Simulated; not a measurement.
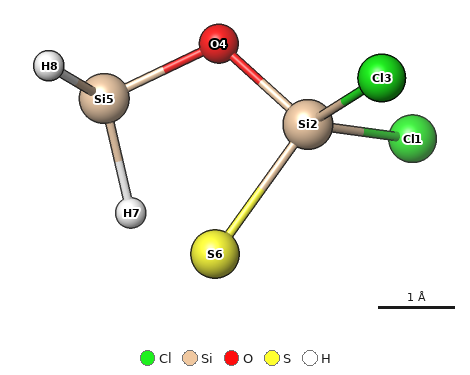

Fig. 1: The input geometry (ball-and-stick view, seen at a tilt; atoms are numbered from 1 in the order of the input). Bond lengths as drawn: Cl–Si 2.04 Å, H–Si 1.48 to 1.60 Å, O–Si 1.64 to 1.67 Å and S–Si 2.12 Å.

# Si$_{2}$H$_{2}$SCl$_{2}$O: molecular dynamics (part 1 of 3)

System: Si$_{2}$H$_{2}$SCl$_{2}$O.
Method: RHF/def2-SVP.

It belongs to a series of runs on one base structure; here: dynamics from the highest image of the converged band. Figures and captions count atoms from 1; the log counts them from 0 in places.

**Input**
```yaml
crystal:
  periodic: [false, false, false]
  atoms:
    - { symbol: Cl, position_ang: [0.324563, -2.312127, 1.601873] }
    - { symbol: Si, position_ang: [0.638489, -0.512616, 0.686096] }
    - { symbol: Cl, position_ang: [2.562854, 0.060341, 1.054818] }
    - { symbol: O, position_ang: [0.347172, -0.633317, -0.926227] }
    - { symbol: Si, position_ang: [-0.895012, 0.378446, -1.412589] }
    - { symbol: S, position_ang: [-0.783715, 0.995277, 1.151424] }
    - { symbol: H, position_ang: [-1.828929, 0.431641, -0.110763] }
    - { symbol: H, position_ang: [-0.273422, 1.535255, -2.10043] }
basis:
  gaussian: { orbitals: def2-SVP }
hamiltonian:
  xc: hf
md:
  timestep: 0.5
  n_steps: 200
  ensemble: nve
  temperature: 300.0
  initial_velocities: maxwell_boltzmann
  seed: 7361
```

Launched with:
```bash
dft run input.yaml --threads 2 --pin off --max-ram 3072MiB --backend cpu --events-out ev --progress --plain --runs-dir out
```

**Log**
```
Engine: dft, x86_64-unknown-linux-gnu
Functional definition: HF
  exchange = exact_x
  correlation = 0
1112 factors; integrals over basis functions are off by at most 3.9e-4 eV
mean field evaluation 1: about -53599.9221 eV, gradient 3.7e1 eV
mean field evaluation 2: about -53599.9244 eV, gradient 3.7e1 eV
mean field evaluation 4: about -53603.1089 eV, gradient 3.0e0 eV
mean field evaluation 8: about -53603.1508 eV, gradient 1.4e-3 eV
mean field -53603.15079807 eV, -1969.8794583084 hartree, gradient 1.8e-5 eV, S^2 0.000000; 0 other end points of the search recorded, 0 dependent functions left out
the calculation of the forces begins
reference -53603.15079807 eV, -1969.8794583084 hartree; 44, 44 occupied and 70, 70 virtual orbitals, 1112 factors
md step     0: t =     0.00 fs  T =   300.0 K  F+E_penalty+E_count = -53603.15079807 eV  E_kin = 0.232668 eV  conserved = -53602.91813007 eV  (31 SCF iters)
these checks for a lower state are left out or cut short: starts, cluster_reference, orbital_swaps, neighbouring_geometries, increment
1112 factors; integrals over basis functions are off by at most 3.9e-4 eV
mean field evaluation 16: about -53603.1498 eV, gradient 3.7e-5 eV
mean field -53603.14979506 eV, -1969.8794214485 hartree, gradient 3.7e-5 eV, S^2 0.000000; 0 other end points of the search recorded, 0 dependent functions left out
the calculation of the forces begins
reference -53603.14979506 eV, -1969.8794214485 hartree; 44, 44 occupied and 70, 70 virtual orbitals, 1112 factors
md step     1: t =     0.50 fs  T =   298.7 K  F+E_penalty+E_count = -53603.14979506 eV  E_kin = 0.231668 eV  conserved = -53602.91812719 eV  (27 SCF iters)
[... from here on the SCF iterations and repeated set-up lines of each step are left out, up to the last step ...]
md step     2: t =     1.00 fs  T =   294.9 K  F+E_penalty+E_count = -53603.14679666 eV  E_kin = 0.228677 eV  conserved = -53602.91811982 eV  (27 SCF iters)
md step     3: t =     1.50 fs  T =   288.6 K  F+E_penalty+E_count = -53603.14191869 eV  E_kin = 0.223810 eV  conserved = -53602.91810892 eV  (27 SCF iters)
md step     4: t =     2.00 fs  T =   280.1 K  F+E_penalty+E_count = -53603.13533533 eV  E_kin = 0.217240 eV  conserved = -53602.91809534 eV  (27 SCF iters)
md step     5: t =     2.50 fs  T =   269.7 K  F+E_penalty+E_count = -53603.12726356 eV  E_kin = 0.209183 eV  conserved = -53602.91808022 eV  (27 SCF iters)
md step     6: t =     3.00 fs  T =   257.7 K  F+E_penalty+E_count = -53603.11794626 eV  E_kin = 0.199882 eV  conserved = -53602.91806446 eV  (27 SCF iters)
md step     7: t =     3.50 fs  T =   244.5 K  F+E_penalty+E_count = -53603.10763785 eV  E_kin = 0.189589 eV  conserved = -53602.91804870 eV  (27 SCF iters)
md step     8: t =     4.00 fs  T =   230.2 K  F+E_penalty+E_count = -53603.09659369 eV  E_kin = 0.178560 eV  conserved = -53602.91803332 eV  (27 SCF iters)
md step     9: t =     4.50 fs  T =   215.4 K  F+E_penalty+E_count = -53603.08506379 eV  E_kin = 0.167045 eV  conserved = -53602.91801843 eV  (27 SCF iters)
md step    10: t =     5.00 fs  T =   200.2 K  F+E_penalty+E_count = -53603.07329040 eV  E_kin = 0.155286 eV  conserved = -53602.91800401 eV  (27 SCF iters)
md step    11: t =     5.50 fs  T =   185.1 K  F+E_penalty+E_count = -53603.06150803 eV  E_kin = 0.143518 eV  conserved = -53602.91798999 eV  (27 SCF iters)
md step    12: t =     6.00 fs  T =   170.2 K  F+E_penalty+E_count = -53603.04994436 eV  E_kin = 0.131968 eV  conserved = -53602.91797632 eV  (27 SCF iters)
md step    13: t =     6.50 fs  T =   155.8 K  F+E_penalty+E_count = -53603.03882055 eV  E_kin = 0.120857 eV  conserved = -53602.91796307 eV  (27 SCF iters)
md step    14: t =     7.00 fs  T =   142.3 K  F+E_penalty+E_count = -53603.02835032 eV  E_kin = 0.110400 eV  conserved = -53602.91795041 eV  (27 SCF iters)
md step    15: t =     7.50 fs  T =   130.0 K  F+E_penalty+E_count = -53603.01873737 eV  E_kin = 0.100799 eV  conserved = -53602.91793857 eV  (27 SCF iters)
md step    16: t =     8.00 fs  T =   118.9 K  F+E_penalty+E_count = -53603.01017193 eV  E_kin = 0.092244 eV  conserved = -53602.91792781 eV  (27 SCF iters)
md step    17: t =     8.50 fs  T =   109.5 K  F+E_penalty+E_count = -53603.00282699 eV  E_kin = 0.084909 eV  conserved = -53602.91791832 eV  (27 SCF iters)
md step    18: t =     9.00 fs  T =   101.8 K  F+E_penalty+E_count = -53602.99685523 eV  E_kin = 0.078945 eV  conserved = -53602.91791020 eV  (27 SCF iters)
md step    19: t =     9.50 fs  T =    96.0 K  F+E_penalty+E_count = -53602.99238749 eV  E_kin = 0.074484 eV  conserved = -53602.91790343 eV  (26 SCF iters)
md step    20: t =    10.00 fs  T =    92.4 K  F+E_penalty+E_count = -53602.98953322 eV  E_kin = 0.071635 eV  conserved = -53602.91789784 eV  (26 SCF iters)
md step    21: t =    10.50 fs  T =    90.9 K  F+E_penalty+E_count = -53602.98838322 eV  E_kin = 0.070490 eV  conserved = -53602.91789314 eV  (26 SCF iters)
md step    22: t =    11.00 fs  T =    91.7 K  F+E_penalty+E_count = -53602.98901463 eV  E_kin = 0.071126 eV  conserved = -53602.91788889 eV  (32 SCF iters)
md step    23: t =    11.50 fs  T =    94.9 K  F+E_penalty+E_count = -53602.99149826 eV  E_kin = 0.073613 eV  conserved = -53602.91788477 eV  (26 SCF iters)
md step    24: t =    12.00 fs  T =   100.6 K  F+E_penalty+E_count = -53602.99590666 eV  E_kin = 0.078027 eV  conserved = -53602.91787974 eV  (26 SCF iters)
md step    25: t =    12.50 fs  T =   108.9 K  F+E_penalty+E_count = -53603.00232552 eV  E_kin = 0.084452 eV  conserved = -53602.91787325 eV  (27 SCF iters)
md step    26: t =    13.00 fs  T =   119.9 K  F+E_penalty+E_count = -53603.01086431 eV  E_kin = 0.092999 eV  conserved = -53602.91786485 eV  (27 SCF iters)
md step    27: t =    13.50 fs  T =   133.9 K  F+E_penalty+E_count = -53603.02166676 eV  E_kin = 0.103813 eV  conserved = -53602.91785389 eV  (27 SCF iters)
md step    28: t =    14.00 fs  T =   151.0 K  F+E_penalty+E_count = -53603.03492064 eV  E_kin = 0.117080 eV  conserved = -53602.91784030 eV  (27 SCF iters)
md step    29: t =    14.50 fs  T =   171.5 K  F+E_penalty+E_count = -53603.05086231 eV  E_kin = 0.133038 eV  conserved = -53602.91782450 eV  (25 SCF iters)
md step    30: t =    15.00 fs  T =   195.9 K  F+E_penalty+E_count = -53603.06977335 eV  E_kin = 0.151965 eV  conserved = -53602.91780791 eV  (26 SCF iters)
md step    31: t =    15.50 fs  T =   224.6 K  F+E_penalty+E_count = -53603.09196266 eV  E_kin = 0.174169 eV  conserved = -53602.91779378 eV  (26 SCF iters)
md step    32: t =    16.00 fs  T =   257.8 K  F+E_penalty+E_count = -53603.11772421 eV  E_kin = 0.199936 eV  conserved = -53602.91778782 eV  (26 SCF iters)
md step    33: t =    16.50 fs  T =   295.9 K  F+E_penalty+E_count = -53603.14725910 eV  E_kin = 0.229460 eV  conserved = -53602.91779883 eV  (26 SCF iters)
md step    34: t =    17.00 fs  T =   338.7 K  F+E_penalty+E_count = -53603.18055100 eV  E_kin = 0.262711 eV  conserved = -53602.91784030 eV  (26 SCF iters)
md step    35: t =    17.50 fs  T =   385.9 K  F+E_penalty+E_count = -53603.21718604 eV  E_kin = 0.299259 eV  conserved = -53602.91792729 eV  (26 SCF iters)
md step    36: t =    18.00 fs  T =   435.9 K  F+E_penalty+E_count = -53603.25614368 eV  E_kin = 0.338070 eV  conserved = -53602.91807401 eV  (26 SCF iters)
md step    37: t =    18.50 fs  T =   486.5 K  F+E_penalty+E_count = -53603.29562070 eV  E_kin = 0.377338 eV  conserved = -53602.91828261 eV  (26 SCF iters)
md step    38: t =    19.00 fs  T =   534.5 K  F+E_penalty+E_count = -53603.33303804 eV  E_kin = 0.414511 eV  conserved = -53602.91852744 eV  (27 SCF iters)
md step    39: t =    19.50 fs  T =   576.0 K  F+E_penalty+E_count = -53603.36544882 eV  E_kin = 0.446708 eV  conserved = -53602.91874079 eV  (27 SCF iters)
md step    40: t =    20.00 fs  T =   608.2 K  F+E_penalty+E_count = -53603.39054148 eV  E_kin = 0.471728 eV  conserved = -53602.91881331 eV  (26 SCF iters)
md step    41: t =    20.50 fs  T =   631.2 K  F+E_penalty+E_count = -53603.40818924 eV  E_kin = 0.489555 eV  conserved = -53602.91863439 eV  (26 SCF iters)
md step    42: t =    21.00 fs  T =   649.6 K  F+E_penalty+E_count = -53603.42193899 eV  E_kin = 0.503766 eV  conserved = -53602.91817319 eV  (26 SCF iters)
md step    43: t =    21.50 fs  T =   672.7 K  F+E_penalty+E_count = -53603.43925015 eV  E_kin = 0.521682 eV  conserved = -53602.91756815 eV  (26 SCF iters)
md step    44: t =    22.00 fs  T =   712.0 K  F+E_penalty+E_count = -53603.46932763 eV  E_kin = 0.552210 eV  conserved = -53602.91711718 eV  (25 SCF iters)
md step    45: t =    22.50 fs  T =   775.8 K  F+E_penalty+E_count = -53603.51879593 eV  E_kin = 0.601680 eV  conserved = -53602.91711583 eV  (25 SCF iters)
md step    46: t =    23.00 fs  T =   863.8 K  F+E_penalty+E_count = -53603.58755665 eV  E_kin = 0.669918 eV  conserved = -53602.91763885 eV  (26 SCF iters)
md step    47: t =    23.50 fs  T =   966.2 K  F+E_penalty+E_count = -53603.66784867 eV  E_kin = 0.749379 eV  conserved = -53602.91846973 eV  (31 SCF iters)
md step    48: t =    24.00 fs  T =  1067.8 K  F+E_penalty+E_count = -53603.74743355 eV  E_kin = 0.828179 eV  conserved = -53602.91925440 eV  (25 SCF iters)
md step    49: t =    24.50 fs  T =  1154.0 K  F+E_penalty+E_count = -53603.81475566 eV  E_kin = 0.895030 eV  conserved = -53602.91972541 eV  (25 SCF iters)
md step    50: t =    25.00 fs  T =  1216.0 K  F+E_penalty+E_count = -53603.86292498 eV  E_kin = 0.943117 eV  conserved = -53602.91980818 eV  (25 SCF iters)
md step    51: t =    25.50 fs  T =  1252.4 K  F+E_penalty+E_count = -53603.89092771 eV  E_kin = 0.971344 eV  conserved = -53602.91958350 eV  (25 SCF iters)
md step    52: t =    26.00 fs  T =  1267.9 K  F+E_penalty+E_count = -53603.90251292 eV  E_kin = 0.983321 eV  conserved = -53602.91919192 eV  (25 SCF iters)
md step    53: t =    26.50 fs  T =  1270.5 K  F+E_penalty+E_count = -53603.90409748 eV  E_kin = 0.985335 eV  conserved = -53602.91876253 eV  (25 SCF iters)
md step    54: t =    27.00 fs  T =  1269.3 K  F+E_penalty+E_count = -53603.90277791 eV  E_kin = 0.984396 eV  conserved = -53602.91838194 eV  (25 SCF iters)
md step    55: t =    27.50 fs  T =  1272.4 K  F+E_penalty+E_count = -53603.90493984 eV  E_kin = 0.986845 eV  conserved = -53602.91809487 eV  (25 SCF iters)
md step    56: t =    28.00 fs  T =  1286.3 K  F+E_penalty+E_count = -53603.91549288 eV  E_kin = 0.997576 eV  conserved = -53602.91791727 eV  (26 SCF iters)
md step    57: t =    28.50 fs  T =  1314.8 K  F+E_penalty+E_count = -53603.93755937 eV  E_kin = 1.019710 eV  conserved = -53602.91784942 eV  (26 SCF iters)
md step    58: t =    29.00 fs  T =  1359.7 K  F+E_penalty+E_count = -53603.97242148 eV  E_kin = 1.054536 eV  conserved = -53602.91788578 eV  (26 SCF iters)
md step    59: t =    29.50 fs  T =  1420.3 K  F+E_penalty+E_count = -53604.01957840 eV  E_kin = 1.101559 eV  conserved = -53602.91801930 eV  (26 SCF iters)
md step    60: t =    30.00 fs  T =  1493.9 K  F+E_penalty+E_count = -53604.07684097 eV  E_kin = 1.158599 eV  conserved = -53602.91824223 eV  (26 SCF iters)
md step    61: t =    30.50 fs  T =  1575.5 K  F+E_penalty+E_count = -53604.14045881 eV  E_kin = 1.221918 eV  conserved = -53602.91854058 eV  (26 SCF iters)
md step    62: t =    31.00 fs  T =  1658.8 K  F+E_penalty+E_count = -53604.20534958 eV  E_kin = 1.286463 eV  conserved = -53602.91888671 eV  (26 SCF iters)
md step    63: t =    31.50 fs  T =  1735.9 K  F+E_penalty+E_count = -53604.26554794 eV  E_kin = 1.346318 eV  conserved = -53602.91923021 eV  (25 SCF iters)
md step    64: t =    32.00 fs  T =  1799.4 K  F+E_penalty+E_count = -53604.31500652 eV  E_kin = 1.395515 eV  conserved = -53602.91949105 eV  (25 SCF iters)
md step    65: t =    32.50 fs  T =  1842.8 K  F+E_penalty+E_count = -53604.34882394 eV  E_kin = 1.429240 eV  conserved = -53602.91958357 eV  (25 SCF iters)
md step    66: t =    33.00 fs  T =  1863.5 K  F+E_penalty+E_count = -53604.36465481 eV  E_kin = 1.445247 eV  conserved = -53602.91940809 eV  (25 SCF iters)
md step    67: t =    33.50 fs  T =  1863.1 K  F+E_penalty+E_count = -53604.36392836 eV  E_kin = 1.444951 eV  conserved = -53602.91897725 eV  (25 SCF iters)
md step    68: t =    34.00 fs  T =  1848.2 K  F+E_penalty+E_count = -53604.35180941 eV  E_kin = 1.433390 eV  conserved = -53602.91841908 eV  (25 SCF iters)
md step    69: t =    34.50 fs  T =  1827.7 K  F+E_penalty+E_count = -53604.33542884 eV  E_kin = 1.417474 eV  conserved = -53602.91795515 eV  (25 SCF iters)
md step    70: t =    35.00 fs  T =  1808.9 K  F+E_penalty+E_count = -53604.32074685 eV  E_kin = 1.402929 eV  conserved = -53602.91781813 eV  (25 SCF iters)
md step    71: t =    35.50 fs  T =  1794.2 K  F+E_penalty+E_count = -53604.30957728 eV  E_kin = 1.391524 eV  conserved = -53602.91805358 eV  (26 SCF iters)
md step    72: t =    36.00 fs  T =  1779.8 K  F+E_penalty+E_count = -53604.29887740 eV  E_kin = 1.380359 eV  conserved = -53602.91851866 eV  (30 SCF iters)
md step    73: t =    36.50 fs  T =  1758.4 K  F+E_penalty+E_count = -53604.28268361 eV  E_kin = 1.363710 eV  conserved = -53602.91897400 eV  (26 SCF iters)
md step    74: t =    37.00 fs  T =  1722.8 K  F+E_penalty+E_count = -53604.25538681 eV  E_kin = 1.336156 eV  conserved = -53602.91923053 eV  (26 SCF iters)
md step    75: t =    37.50 fs  T =  1669.9 K  F+E_penalty+E_count = -53604.21434912 eV  E_kin = 1.295117 eV  conserved = -53602.91923182 eV  (38 SCF iters)
md step    76: t =    38.00 fs  T =  1601.1 K  F+E_penalty+E_count = -53604.16074030 eV  E_kin = 1.241729 eV  conserved = -53602.91901131 eV  (38 SCF iters)
md step    77: t =    38.50 fs  T =  1521.8 K  F+E_penalty+E_count = -53604.09888972 eV  E_kin = 1.180220 eV  conserved = -53602.91866955 eV  (38 SCF iters)
md step    78: t =    39.00 fs  T =  1439.7 K  F+E_penalty+E_count = -53604.03485327 eV  E_kin = 1.116555 eV  conserved = -53602.91829865 eV  (31 SCF iters)
md step    79: t =    39.50 fs  T =  1363.0 K  F+E_penalty+E_count = -53603.97501766 eV  E_kin = 1.057052 eV  conserved = -53602.91796545 eV  (31 SCF iters)
md step    80: t =    40.00 fs  T =  1298.9 K  F+E_penalty+E_count = -53603.92506249 eV  E_kin = 1.007354 eV  conserved = -53602.91770807 eV  (31 SCF iters)
md step    81: t =    40.50 fs  T =  1253.0 K  F+E_penalty+E_count = -53603.88933919 eV  E_kin = 0.971792 eV  conserved = -53602.91754709 eV  (31 SCF iters)
md step    82: t =    41.00 fs  T =  1228.9 K  F+E_penalty+E_count = -53603.87054937 eV  E_kin = 0.953060 eV  conserved = -53602.91748979 eV  (31 SCF iters)
md step    83: t =    41.50 fs  T =  1227.6 K  F+E_penalty+E_count = -53603.86960892 eV  E_kin = 0.952069 eV  conserved = -53602.91753950 eV  (30 SCF iters)
md step    84: t =    42.00 fs  T =  1248.0 K  F+E_penalty+E_count = -53603.88559268 eV  E_kin = 0.967894 eV  conserved = -53602.91769842 eV  (31 SCF iters)
md step    85: t =    42.50 fs  T =  1286.5 K  F+E_penalty+E_count = -53603.91572292 eV  E_kin = 0.997760 eV  conserved = -53602.91796309 eV  (31 SCF iters)
md step    86: t =    43.00 fs  T =  1337.3 K  F+E_penalty+E_count = -53603.95544111 eV  E_kin = 1.037121 eV  conserved = -53602.91832021 eV  (31 SCF iters)
md step    87: t =    43.50 fs  T =  1392.4 K  F+E_penalty+E_count = -53603.99865855 eV  E_kin = 1.079924 eV  conserved = -53602.91873425 eV  (31 SCF iters)
md step    88: t =    44.00 fs  T =  1443.1 K  F+E_penalty+E_count = -53604.03835945 eV  E_kin = 1.119225 eV  conserved = -53602.91913473 eV  (30 SCF iters)
md step    89: t =    44.50 fs  T =  1480.6 K  F+E_penalty+E_count = -53604.06773789 eV  E_kin = 1.148328 eV  conserved = -53602.91940968 eV  (31 SCF iters)
md step    90: t =    45.00 fs  T =  1498.9 K  F+E_penalty+E_count = -53604.08192995 eV  E_kin = 1.162504 eV  conserved = -53602.91942577 eV  (37 SCF iters)
md step    91: t =    45.50 fs  T =  1496.9 K  F+E_penalty+E_count = -53604.08002163 eV  E_kin = 1.160936 eV  conserved = -53602.91908546 eV  (38 SCF iters)
md step    92: t =    46.00 fs  T =  1480.2 K  F+E_penalty+E_count = -53604.06642106 eV  E_kin = 1.148014 eV  conserved = -53602.91840674 eV  (37 SCF iters)
md step    93: t =    46.50 fs  T =  1460.5 K  F+E_penalty+E_count = -53604.05035902 eV  E_kin = 1.132713 eV  conserved = -53602.91764650 eV  (37 SCF iters)
md step    94: t =    47.00 fs  T =  1451.0 K  F+E_penalty+E_count = -53604.04248988 eV  E_kin = 1.125352 eV  conserved = -53602.91713835 eV  (37 SCF iters)
md step    95: t =    47.50 fs  T =  1460.6 K  F+E_penalty+E_count = -53604.04994389 eV  E_kin = 1.132795 eV  conserved = -53602.91714909 eV  (37 SCF iters)
md step    96: t =    48.00 fs  T =  1489.1 K  F+E_penalty+E_count = -53604.07252771 eV  E_kin = 1.154859 eV  conserved = -53602.91766827 eV  (37 SCF iters)
md step    97: t =    48.50 fs  T =  1527.2 K  F+E_penalty+E_count = -53604.10284916 eV  E_kin = 1.184432 eV  conserved = -53602.91841749 eV  (38 SCF iters)
md step    98: t =    49.00 fs  T =  1561.7 K  F+E_penalty+E_count = -53604.13023479 eV  E_kin = 1.211181 eV  conserved = -53602.91905334 eV  (36 SCF iters)
md step    99: t =    49.50 fs  T =  1581.2 K  F+E_penalty+E_count = -53604.14565522 eV  E_kin = 1.226289 eV  conserved = -53602.91936659 eV  (37 SCF iters)
md step   100: t =    50.00 fs  T =  1580.1 K  F+E_penalty+E_count = -53604.14482902 eV  E_kin = 1.225493 eV  conserved = -53602.91933582 eV  (37 SCF iters)
md step   101: t =    50.50 fs  T =  1559.6 K  F+E_penalty+E_count = -53604.12863425 eV  E_kin = 1.209572 eV  conserved = -53602.91906203 eV  (31 SCF iters)
md step   102: t =    51.00 fs  T =  1525.4 K  F+E_penalty+E_count = -53604.10168334 eV  E_kin = 1.183008 eV  conserved = -53602.91867535 eV  (37 SCF iters)
md step   103: t =    51.50 fs  T =  1485.5 K  F+E_penalty+E_count = -53604.07036143 eV  E_kin = 1.152078 eV  conserved = -53602.91828302 eV  (37 SCF iters)
md step   104: t =    52.00 fs  T =  1448.3 K  F+E_penalty+E_count = -53604.04116078 eV  E_kin = 1.123209 eV  conserved = -53602.91795223 eV  (37 SCF iters)
md step   105: t =    52.50 fs  T =  1420.7 K  F+E_penalty+E_count = -53604.01961162 eV  E_kin = 1.101873 eV  conserved = -53602.91773905 eV  (37 SCF iters)
md step   106: t =    53.00 fs  T =  1408.0 K  F+E_penalty+E_count = -53604.00960247 eV  E_kin = 1.091986 eV  conserved = -53602.91761604 eV  (37 SCF iters)
md step   107: t =    53.50 fs  T =  1412.7 K  F+E_penalty+E_count = -53604.01323104 eV  E_kin = 1.095622 eV  conserved = -53602.91760936 eV  (37 SCF iters)
```

The run behind this (8 atoms in its input) took 3.5 min on 2 threads of Intel Xeon 6975P-C (Granite Rapids), with a peak memory of 0.31 GiB. The host was shared, and the program was a development build.
